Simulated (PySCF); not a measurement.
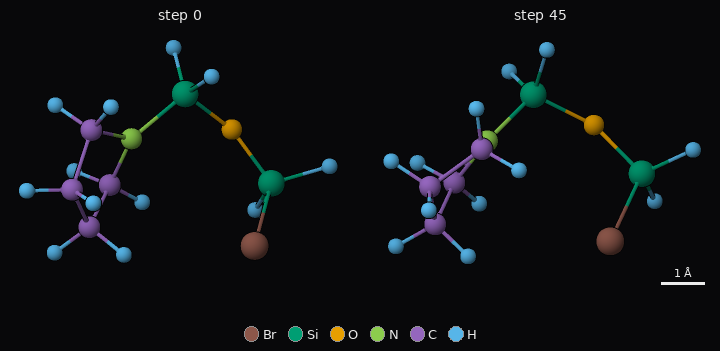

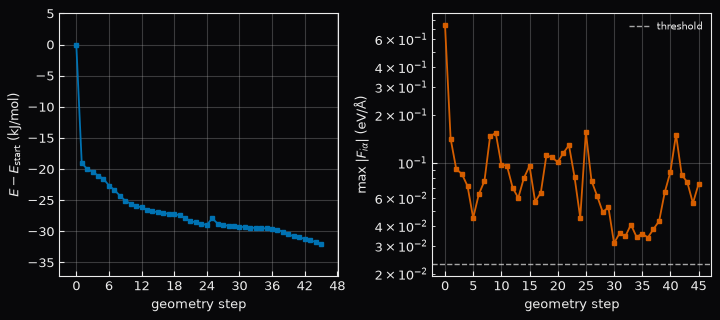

First and last geometry of a relaxation of C$_{4}$H$_{12}$BrNOSi$_{2}$, with the history of the run. Style: ball-and-stick. Shown at a tilt.

The start comes from GFN2-xTB.

Computed with PBE0-D3(BJ)/def2-SVP geometry optimisation, gas phase (PySCF 2.14.0, density-fitted response routines). 

Read the history and describe the run.

Answer. The relaxation stopped without meeting its thresholds, so the last structure isn't shown to be converged. After 45 geometry steps the energy has fallen by 32.0 kJ/mol. Largest force component: 0.74 eV/Å at the start, 0.074 eV/Å at the end. An H atom moves most after the best rigid fit: 1.89 Å. By element the largest moves are H 1.89 Å, C 0.89 Å, Si 0.55 Å, Br 0.19 Å, N 0.16 Å, O 0.15 Å. Some distances before and after: O–Si 1.637 → 1.679 Å, Br–Si 2.200 → 2.238 Å, O–Si 1.598 → 1.632 Å, H–Si 1.452 → 1.485 Å. Bond angles that change, for instance: N–Si–H 118.0° → 110.8°, H–Si–H 117.9° → 112.0°, O–Si–N 107.7° → 113.2°. Groups turn about C–C by about 55°, C–N by about 45°, C–C by about 35°. The run took of the order of 25 core-minutes on a shared host.

```
step  E − E(0), kJ/mol  largest force component, eV/Å
   0              0.00                         0.7428
   1            -19.02                         0.1420
   2            -19.99                         0.0914
   3            -20.44                         0.0853
   4            -21.04                         0.0715
   5            -21.56                         0.0450
   6            -22.64                         0.0635
   7            -23.35                         0.0769
   8            -24.26                         0.1468
   9            -25.08                         0.1547
  10            -25.54                         0.0977
  12            -26.14                         0.0699
  14            -26.73                         0.0803
  16            -27.08                         0.0571
  17            -27.17                         0.0649
  19            -27.41                         0.1086
  21            -28.37                         0.1155
  23            -28.78                         0.0811
  25            -27.91                         0.1562
  27            -28.98                         0.0619
  28            -29.11                         0.0490
  30            -29.27                         0.0312
  32            -29.39                         0.0345
  34            -29.52                         0.0341
  36            -29.60                         0.0339
  38            -30.03                         0.0430
  39            -30.47                         0.0654
  41            -30.91                         0.1509
  43            -31.44                         0.0755
  45            -32.02                         0.0737
```
